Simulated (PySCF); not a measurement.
Fe⁻: atomic calculation

System: Fe⁻, configuration 1s2 2s2 2p6 3s2 3p6 3d7 4s2, multiplicity 4.
Method: unrestricted r2SCAN, aug-cc-pVTZ, non-relativistic, point nucleus (PySCF).

### Input file
```python
from pyscf import gto, scf, dft, mp, cc
import basis_set_exchange as bse
mol = gto.M(atom="Fe 0 0 0", charge=-1, spin=3, symmetry="D2h",
            basis=gto.basis.parse(bse.get_basis("aug-cc-pVTZ", elements=["Fe"], fmt="nwchem")))
mf = dft.UKS(mol, xc="R2SCAN")
mf.irrep_nelec = {'Ag': (6, 5), 'B1g': (1, 1), 'B2g': (1, 0), 'B3g': (1, 0), 'B1u': (2, 2), 'B2u': (2, 2), 'B3u': (2, 2)}
mf.kernel()
```

The script is an equivalent of what the driver set up; the driver started from orbitals of its own, so the log can be shorter than this script's would be, and it computed the properties (radii, ⟨L²⟩, response) afterwards. It held the occupations shell by shell, which the script's counts by irreducible representation don't always enforce.

Hardware: 1 CPU thread, shared host.

### Output (extracts)
```
damping factor = 0
level_shift factor = 0
DIIS = <class 'pyscf.scf.diis.CDIIS'>
diis_start_cycle = 1
diis_space = 10
diis_damp = 0
SCF conv_tol = 1e-09
SCF conv_tol_grad = None
number electrons alpha = 15  beta = 12
XC functionals = R2SCAN
    J. W. Furness, A. D. Kaplan, J. Ning, J. P. Perdew, and J. Sun.,  J. Phys. Chem. Lett. 11, 8208-8215 (2020)
    J. W. Furness, A. D. Kaplan, J. Ning, J. P. Perdew, and J. Sun.,  J. Phys. Chem. Lett. 11, 9248-9248 (2020)
    J. W. Furness, A. D. Kaplan, J. Ning, J. P. Perdew, and J. Sun.,  J. Phys. Chem. Lett. 11, 8208-8215 (2020)
    J. W. Furness, A. D. Kaplan, J. Ning, J. P. Perdew, and J. Sun.,  J. Phys. Chem. Lett. 11, 9248-9248 (2020)
cycle= 1 E= -1263.63694879501  delta_E= 0.0155  |g|= 0.42  |ddm|= 1.78
cycle= 2 E= -1263.36546499945  delta_E= 0.271  |g|= 1.17  |ddm|= 1.25
cycle= 3 E= -1263.67708972872  delta_E= -0.312  |g|= 0.135  |ddm|= 0.99
cycle= 4 E= -1263.68312513846  delta_E= -0.00604  |g|= 0.0444  |ddm|= 0.202
cycle= 5 E= -1263.68388722657  delta_E= -0.000762  |g|= 0.005  |ddm|= 0.0515
cycle= 6 E= -1263.68389766852  delta_E= -1.04e-05  |g|= 0.000731  |ddm|= 0.0263
cycle= 7 E= -1263.68389849013  delta_E= -8.22e-07  |g|= 0.000138  |ddm|= 0.0156
cycle= 8 E= -1263.68389852757  delta_E= -3.74e-08  |g|= 7.84e-05  |ddm|= 0.00313
cycle= 9 E= -1263.68389853489  delta_E= -7.32e-09  |g|= 1.12e-05  |ddm|= 0.000719
cycle= 10 E= -1263.683898536  delta_E= -1.11e-09  |g|= 8.91e-06  |ddm|= 0.000551
cycle= 11 E= -1263.68389853606  delta_E= -6.03e-11  |g|= 3.09e-07  |ddm|= 0.000141
converged SCF energy = -1263.68389853606  <S^2> = 3.8283908  2S+1 = 4.0390052
```

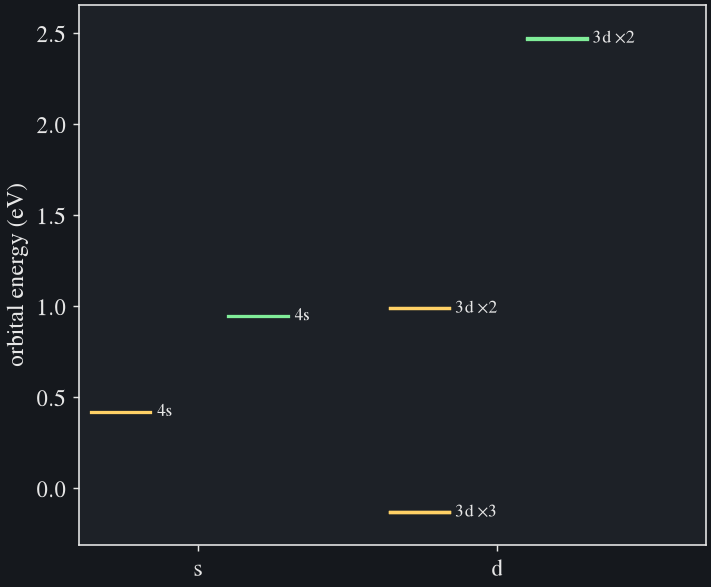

Orbital energies of the mean field, from the top down to −0.131 eV, by angular momentum, α spin at the left of each column and β at the right; ×n counts the orbitals under one label. The highest filled orbital is 3d β at 2.47 eV, the lowest empty one p β at 2.63 eV. A filled level above zero isn't a property of the atom (see the remarks).

### Key numbers

- outcome: converged; a filled orbital lies above zero
- total energy: −1263.6839 hartree
- kinetic energy: 1261.9778 hartree
- ⟨S²⟩: 3.828
- ⟨L²⟩: 12.04
- SCF iterations: 11
- CPU time: 6.2 s (integrals apart)

### Remarks

The highest filled orbital (3d, 2.47 eV) lies above zero. That is common for anions, where the functional's self-interaction leaves the outer electrons unbound; only the finite basis holds them, so such levels depend on it.
